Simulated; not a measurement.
## Geometry relaxation of CH$_{2}$FSi$_{2}$ (charge +1) (part 2 of 2)

CH$_{2}$FSi$_{2}$, charge +1; RKS PBE0-D4/def2-TZVP.

Geometry of the input (Å):
```
F  -0.6164  -2.5327  0.7031
Si -0.4728  -0.5123  0.9903
C  0.1774  0.2562  -0.3287
Si 0.8378  1.2045  -1.6187
H  -1.0514  -0.5718  2.3595
H  -0.9521  -3.1879  1.3126
```

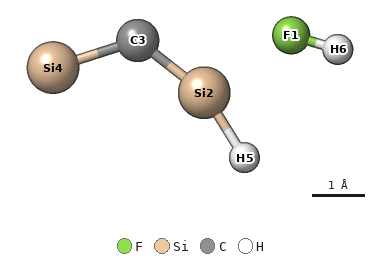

*The geometry at step 25 of the log (ball-and-stick view, seen on its broad side; atoms are numbered from 1 in the order of the input).*

Trajectory as extended XYZ, continued:
```
6
Properties=species:S:1:pos:R:3:forces:R:3 step=10 energy=-19521.72960
F    -0.6309   -2.5255    0.7467   -0.0028  -0.0096   0.0031
Si   -0.4486   -0.5409    0.9235    0.0029   0.0069  -0.0044
C     0.1974    0.0973   -0.4321    0.0111   0.0159  -0.0218
Si    0.7894    1.3173   -1.4650   -0.0163  -0.0225   0.0322
H    -1.0140   -0.5444    2.2800    0.0038   0.0048  -0.0079
H    -0.9708   -3.1479    1.3650    0.0013   0.0045  -0.0011
6
Properties=species:S:1:pos:R:3:forces:R:3 step=11 energy=-19521.73057
F    -0.6363   -2.5327    0.7559   -0.0020  -0.0110   0.0013
Si   -0.4424   -0.5474    0.9067    0.0102   0.0134  -0.0208
C     0.2048    0.0657   -0.4606    0.0390   0.0796  -0.0683
Si    0.7791    1.3493   -1.4297   -0.0473  -0.0926   0.0842
H    -1.0056   -0.5325    2.2636   -0.0012   0.0049   0.0047
H    -0.9772   -3.1465    1.3822    0.0013   0.0056  -0.0012
6
Properties=species:S:1:pos:R:3:forces:R:3 step=12 energy=-19521.73089
F    -0.6407   -2.5426    0.7618   -0.0117  -0.0035   0.0275
Si   -0.4361   -0.5557    0.8887    0.0185   0.0276  -0.0368
C     0.2123    0.0321   -0.4901    0.0899   0.2059  -0.1500
Si    0.7670    1.3810   -1.3896   -0.1004  -0.2275   0.1685
H    -0.9963   -0.5169    2.2464   -0.0039  -0.0101   0.0067
H    -0.9838   -3.1419    1.4010    0.0075   0.0076  -0.0159
6
Properties=species:S:1:pos:R:3:forces:R:3 step=13 energy=-19521.73642
F    -0.6468   -2.5439    0.7772   -0.0206  -0.0392   0.0375
Si   -0.4209   -0.5575    0.8510    0.0263   0.0145  -0.0588
C     0.2295   -0.0405   -0.5576    0.0047   0.0336  -0.0012
Si    0.7315    1.4194   -1.2900   -0.0243  -0.0437   0.0448
H    -0.9775   -0.4920    2.2102    0.0004   0.0141   0.0036
H    -0.9933   -3.1296    1.4274    0.0135   0.0208  -0.0259
6
Properties=species:S:1:pos:R:3:forces:R:3 step=14 energy=-19521.73665
F    -0.6515   -2.5524    0.7860    0.0108  -0.0048  -0.0276
Si   -0.4174   -0.5635    0.8406    0.0090   0.0353  -0.0102
C     0.2327   -0.0352   -0.5640    0.0066   0.0179  -0.0106
Si    0.7306    1.4330   -1.2834   -0.0302  -0.0634   0.0525
H    -0.9734   -0.4920    2.2006    0.0073   0.0137  -0.0134
H    -0.9985   -3.1340    1.4384   -0.0036   0.0014   0.0092
6
Properties=species:S:1:pos:R:3:forces:R:3 step=15 energy=-19521.73636 accepted=F
F    -0.6610   -2.5548    0.7849    0.0821   0.1392  -0.1656
Si   -0.4254   -0.5554    0.8371    0.0191  -0.0045  -0.0137
C     0.2192   -0.0341   -0.5720   -0.0261  -0.0697   0.0223
Si    0.7439    1.4294   -1.2742    0.0039   0.0358   0.0039
H    -0.9713   -0.4902    2.2004   -0.0051   0.0205   0.0058
H    -0.9829   -3.1390    1.4419   -0.0739  -0.1213   0.1474
6
Properties=species:S:1:pos:R:3:forces:R:3 step=16 energy=-19521.73725
F    -0.6510   -2.5529    0.7837    0.0036   0.0038  -0.0069
Si   -0.4170   -0.5616    0.8400    0.0081   0.0164  -0.0146
C     0.2326   -0.0413   -0.5674    0.0016  -0.0087  -0.0074
Si    0.7279    1.4317   -1.2759   -0.0154  -0.0204   0.0311
H    -0.9725   -0.4876    2.1996    0.0029   0.0085  -0.0040
H    -0.9976   -3.1324    1.4382   -0.0007   0.0004   0.0018
6
Properties=species:S:1:pos:R:3:forces:R:3 step=17 energy=-19521.74068
F    -0.6538   -2.5547    0.7916    0.0002  -0.0018  -0.0005
Si   -0.4077   -0.5634    0.8150    0.0154   0.0262  -0.0286
C     0.2400   -0.0842   -0.6098   -0.0109  -0.0322   0.0136
Si    0.7045    1.4484   -1.2064   -0.0062   0.0055   0.0182
H    -0.9589   -0.4639    2.1754    0.0023  -0.0002  -0.0056
H    -1.0017   -3.1262    1.4524   -0.0008   0.0026   0.0029
6
Properties=species:S:1:pos:R:3:forces:R:3 step=18 energy=-19521.73838 accepted=F
F    -0.6626   -2.5572    0.8057   -0.0076  -0.0207   0.0173
Si   -0.3905   -0.5614    0.7639    0.0156   0.0140  -0.0306
C     0.2483   -0.1634   -0.6952    0.1225   0.5269  -0.0982
Si    0.6647    1.4772   -1.0686   -0.1363  -0.5363   0.1255
H    -0.9332   -0.4306    2.1259   -0.0019  -0.0033   0.0019
H    -1.0044   -3.1086    1.4865    0.0077   0.0195  -0.0158
6
Properties=species:S:1:pos:R:3:forces:R:3 step=19 energy=-19521.74321
F    -0.6578   -2.5557    0.7980   -0.0055  -0.0125   0.0128
Si   -0.3995   -0.5613    0.7896    0.0107   0.0066  -0.0226
C     0.2422   -0.1220   -0.6527    0.0133   0.0644  -0.0130
Si    0.6864    1.4610   -1.1381   -0.0265  -0.0770   0.0385
H    -0.9466   -0.4501    2.1512    0.0028   0.0076  -0.0049
H    -1.0022   -3.1160    1.4702    0.0052   0.0110  -0.0107
6
Properties=species:S:1:pos:R:3:forces:R:3 step=20 energy=-19521.74353
F    -0.6624   -2.5598    0.8029   -0.0100  -0.0104   0.0300
Si   -0.3931   -0.5626    0.7650   -0.0022  -0.0039   0.0036
C     0.2393   -0.1497   -0.6906    0.0442   0.1690  -0.0452
Si    0.6734    1.4694   -1.0742   -0.0433  -0.1692   0.0397
H    -0.9344   -0.4319    2.1275   -0.0005  -0.0069  -0.0011
H    -1.0003   -3.1095    1.4875    0.0118   0.0215  -0.0271
6
Properties=species:S:1:pos:R:3:forces:R:3 step=21 energy=-19521.74416
F    -0.6545   -2.5592    0.8051    0.0223   0.0373  -0.0424
Si   -0.3987   -0.5623    0.7659    0.0074  -0.0027  -0.0011
C     0.2267   -0.1416   -0.6901   -0.0118  -0.0105   0.0085
Si    0.6849    1.4630   -1.0781    0.0053   0.0100  -0.0026
H    -0.9367   -0.4366    2.1303   -0.0018   0.0013  -0.0048
H    -0.9993   -3.1073    1.4850   -0.0214  -0.0354   0.0424
6
Properties=species:S:1:pos:R:3:forces:R:3 step=22 energy=-19521.74425
F    -0.6538   -2.5587    0.8050    0.0002   0.0002   0.0030
Si   -0.3998   -0.5619    0.7666    0.0017  -0.0058   0.0056
C     0.2205   -0.1395   -0.6908   -0.0078  -0.0109  -0.0022
Si    0.6903    1.4616   -1.0784    0.0067   0.0132  -0.0028
H    -0.9380   -0.4360    2.1306   -0.0023   0.0005  -0.0009
H    -0.9968   -3.1095    1.4852    0.0015   0.0028  -0.0026
6
Properties=species:S:1:pos:R:3:forces:R:3 step=23 energy=-19521.74440
F    -0.6509   -2.5583    0.8052   -0.0149  -0.0277   0.0359
Si   -0.4045   -0.5616    0.7662    0.0018  -0.0024   0.0017
C     0.2017   -0.1348   -0.6958   -0.0054  -0.0013  -0.0069
Si    0.7064    1.4578   -1.0752    0.0043   0.0018   0.0014
H    -0.9409   -0.4357    2.1306   -0.0034  -0.0009   0.0030
H    -0.9895   -3.1115    1.4871    0.0176   0.0303  -0.0351
6
Properties=species:S:1:pos:R:3:forces:R:3 step=24 energy=-19521.74462
F    -0.6469   -2.5578    0.8057   -0.0203  -0.0387   0.0483
Si   -0.4096   -0.5608    0.7653    0.0013  -0.0014   0.0051
C     0.1827   -0.1306   -0.7012   -0.0028   0.0070  -0.0146
Si    0.7222    1.4530   -1.0708    0.0029  -0.0053   0.0039
H    -0.9434   -0.4355    2.1307   -0.0044  -0.0017   0.0040
H    -0.9825   -3.1124    1.4884    0.0233   0.0402  -0.0466
6
Properties=species:S:1:pos:R:3:forces:R:3 step=25 energy=-19521.74492
F    -0.6423   -2.5574    0.8067   -0.0244  -0.0491   0.0578
Si   -0.4150   -0.5600    0.7639    0.0032   0.0026   0.0025
C     0.1620   -0.1256   -0.7076   -0.0001   0.0202  -0.0167
Si    0.7391    1.4479   -1.0655   -0.0019  -0.0212   0.0084
H    -0.9461   -0.4356    2.1305   -0.0052  -0.0020   0.0049
H    -0.9753   -3.1132    1.4901    0.0284   0.0495  -0.0569
6
Properties=species:S:1:pos:R:3:forces:R:3 step=26 energy=-19521.74530
F    -0.6367   -2.5568    0.8070   -0.0265  -0.0518   0.0637
Si   -0.4206   -0.5587    0.7632    0.0039   0.0043   0.0028
C     0.1407   -0.1211   -0.7135    0.0063   0.0383  -0.0246
Si    0.7561    1.4410   -1.0599   -0.0078  -0.0380   0.0127
H    -0.9491   -0.4349    2.1307   -0.0062  -0.0044   0.0056
H    -0.9679   -3.1135    1.4907    0.0302   0.0515  -0.0602
6
Properties=species:S:1:pos:R:3:forces:R:3 step=27 energy=-19521.74575
F    -0.6311   -2.5564    0.8088   -0.0244  -0.0541   0.0583
Si   -0.4255   -0.5578    0.7613    0.0040   0.0087   0.0046
C     0.1199   -0.1152   -0.7200    0.0116   0.0519  -0.0265
Si    0.7726    1.4350   -1.0542   -0.0151  -0.0558   0.0170
H    -0.9517   -0.4359    2.1299   -0.0062  -0.0026   0.0053
H    -0.9617   -3.1137    1.4923    0.0301   0.0520  -0.0587
6
Properties=species:S:1:pos:R:3:forces:R:3 step=28 energy=-19521.72605 accepted=F
F    -0.5773   -2.5513    0.8157    0.0148   0.0149  -0.0368
Si   -0.4703   -0.5458    0.7509    0.0861   0.1290  -0.1480
C    -0.0627   -0.0709   -0.7733    0.5841   0.8905  -0.0234
Si    0.9136    1.3695   -1.0012   -0.6573  -0.9891   0.1795
H    -0.9769   -0.4363    2.1288   -0.0174  -0.0225  -0.0016
H    -0.9038   -3.1092    1.4973   -0.0105  -0.0227   0.0302
6
Properties=species:S:1:pos:R:3:forces:R:3 step=29 energy=-19521.74860
F    -0.6002   -2.5520    0.8106    0.0059   0.0069   0.0050
Si   -0.4451   -0.5443    0.7590   -0.0115  -0.0127   0.0006
C     0.0307   -0.0934   -0.7447    0.0121   0.0592  -0.0174
Si    0.8401    1.3924   -1.0270   -0.0122  -0.0505   0.0139
H    -0.9715   -0.4368    2.1296    0.0030   0.0026  -0.0050
H    -0.9316   -3.1100    1.4905    0.0026  -0.0054   0.0029
6
Properties=species:S:1:pos:R:3:forces:R:3 step=30 energy=-19521.74769 accepted=F
F    -0.5649   -2.5475    0.8149   -0.0049  -0.0109   0.0123
Si   -0.4702   -0.5355    0.7642    0.0217   0.0306  -0.0449
C    -0.0574   -0.0522   -0.7505    0.2487   0.3864  -0.0544
Si    0.9151    1.3501   -1.0310   -0.2781  -0.4238   0.1048
H    -0.9929   -0.4453    2.1372   -0.0029   0.0023  -0.0012
H    -0.9073   -3.1137    1.4834    0.0155   0.0153  -0.0165
6
Properties=species:S:1:pos:R:3:forces:R:3 step=31 energy=-19521.75036
F    -0.5819   -2.5492    0.8119    0.0040   0.0096   0.0034
Si   -0.4595   -0.5399    0.7583   -0.0022  -0.0022  -0.0003
C    -0.0135   -0.0753   -0.7508    0.0151   0.0634  -0.0145
Si    0.8750    1.3672   -1.0199   -0.0214  -0.0623   0.0171
H    -0.9800   -0.4364    2.1317    0.0005  -0.0027  -0.0096
H    -0.9177   -3.1105    1.4870    0.0040  -0.0058   0.0040
6
Properties=species:S:1:pos:R:3:forces:R:3 step=32 energy=-19521.75215
F    -0.5696   -2.5452    0.8121    0.0049   0.0009  -0.0025
Si   -0.4733   -0.5351    0.7563    0.0044   0.0083  -0.0032
C    -0.0572   -0.0543   -0.7570    0.0414   0.0919  -0.0152
Si    0.9105    1.3406   -1.0122   -0.0535  -0.1035   0.0258
H    -0.9888   -0.4397    2.1319   -0.0033   0.0012  -0.0045
H    -0.8993   -3.1105    1.4871    0.0060   0.0012  -0.0004
6
Properties=species:S:1:pos:R:3:forces:R:3 step=33 energy=-19521.75401
F    -0.5521   -2.5362    0.8055   -0.0014  -0.0033   0.0097
Si   -0.4983   -0.5241    0.7571    0.0275   0.0222  -0.0185
C    -0.1228   -0.0250   -0.7622    0.1521   0.2149  -0.0330
Si    0.9634    1.2901   -1.0006   -0.1744  -0.2331   0.0510
H    -1.0038   -0.4383    2.1367   -0.0115  -0.0080  -0.0010
H    -0.8639   -3.1106    1.4817    0.0077   0.0074  -0.0081
6
Properties=species:S:1:pos:R:3:forces:R:3 step=34 energy=-19521.75883
F    -0.5138   -2.5156    0.7975    0.0020  -0.0132   0.0166
Si   -0.5160   -0.4982    0.7687   -0.0332  -0.0230  -0.0107
C    -0.2104    0.0274   -0.7580    0.0548   0.0722  -0.0055
Si    1.0242    1.1955   -0.9966   -0.0485  -0.0635   0.0159
H    -1.0376   -0.4485    2.1447    0.0131   0.0140  -0.0011
H    -0.8240   -3.1046    1.4618    0.0117   0.0135  -0.0152
6
Properties=species:S:1:pos:R:3:forces:R:3 step=35 energy=-19521.76143
F    -0.5026   -2.4991    0.7774    0.0124   0.0166  -0.0137
Si   -0.5589   -0.4848    0.7685    0.0031   0.0179  -0.0130
C    -0.2819    0.0923   -0.7458    0.0167   0.0071   0.0066
Si    1.0853    1.0967   -0.9887   -0.0224  -0.0224   0.0057
H    -1.0624   -0.4510    2.1510   -0.0013  -0.0053   0.0034
H    -0.7570   -3.0981    1.4557   -0.0086  -0.0140   0.0110
6
Properties=species:S:1:pos:R:3:forces:R:3 step=36 energy=-19521.76176
F    -0.4725   -2.4889    0.7812    0.0000  -0.0076   0.0070
Si   -0.5618   -0.4744    0.7761   -0.0171  -0.0042  -0.0045
C    -0.3028    0.1066   -0.7400    0.0038   0.0027   0.0031
Si    1.0952    1.0639   -0.9936    0.0033   0.0004  -0.0012
H    -1.0748   -0.4551    2.1556    0.0062   0.0048   0.0026
H    -0.7609   -3.0961    1.4389    0.0038   0.0039  -0.0070
6
Properties=species:S:1:pos:R:3:forces:R:3 step=37 energy=-19521.76173 accepted=F
F    -0.4660   -2.4843    0.7768   -0.0070  -0.0041   0.0110
Si   -0.5775   -0.4707    0.7759    0.0160   0.0120  -0.0027
C    -0.3172    0.1209   -0.7360    0.0421   0.0265  -0.0067
Si    1.1084    1.0383   -0.9918   -0.0481  -0.0292   0.0080
H    -1.0792   -0.4520    2.1596   -0.0052  -0.0080  -0.0033
H    -0.7461   -3.0963    1.4337    0.0021   0.0029  -0.0063
6
Properties=species:S:1:pos:R:3:forces:R:3 step=38 energy=-19521.76182
F    -0.4724   -2.4874    0.7824    0.0041  -0.0093  -0.0063
Si   -0.5666   -0.4730    0.7752   -0.0083   0.0000   0.0081
C    -0.3052    0.1102   -0.7394    0.0021   0.0008  -0.0017
Si    1.0984    1.0589   -0.9934    0.0007  -0.0006  -0.0006
H    -1.0750   -0.4531    2.1565    0.0019   0.0038  -0.0003
H    -0.7568   -3.0997    1.4369   -0.0005   0.0053   0.0008
6
Properties=species:S:1:pos:R:3:forces:R:3 step=39 energy=-19521.76184
F    -0.4691   -2.4865    0.7802   -0.0002  -0.0014   0.0011
Si   -0.5699   -0.4719    0.7763    0.0012   0.0048  -0.0105
C    -0.3084    0.1126   -0.7381   -0.0141  -0.0106   0.0118
Si    1.1006    1.0519   -0.9931    0.0133   0.0087  -0.0032
H    -1.0767   -0.4517    2.1581   -0.0001  -0.0023   0.0002
H    -0.7542   -3.0985    1.4347   -0.0001   0.0008   0.0007
6
Properties=species:S:1:pos:R:3:forces:R:3 step=40 energy=-19521.76185
F    -0.4686   -2.4865    0.7803    0.0001  -0.0019  -0.0006
Si   -0.5701   -0.4720    0.7760   -0.0013   0.0016   0.0035
C    -0.3093    0.1146   -0.7375    0.0009   0.0004  -0.0009
Si    1.1018    1.0511   -0.9940   -0.0006  -0.0005  -0.0001
H    -1.0773   -0.4535    2.1578    0.0006  -0.0001  -0.0019
H    -0.7540   -3.0976    1.4355    0.0002   0.0004   0.0000
```

Summary:

| quantity | value |
| --- | --- |
| outcome | converged |
| total energy | −19521.7619 eV |
| mean-field energy | −19521.6465 eV |
| dispersion energy | −0.1154 eV |
| SCF solution under orbital rotations | stable |
| largest force (length of the vector) at the end | 0.004 eV/Å |
| hardware | 2 threads of Intel Xeon @ 2.50GHz, 11 GiB of memory available, shared host |
| wall time | 2 min (CPU time 3.8 min) |
| peak memory | 0.31 GiB |
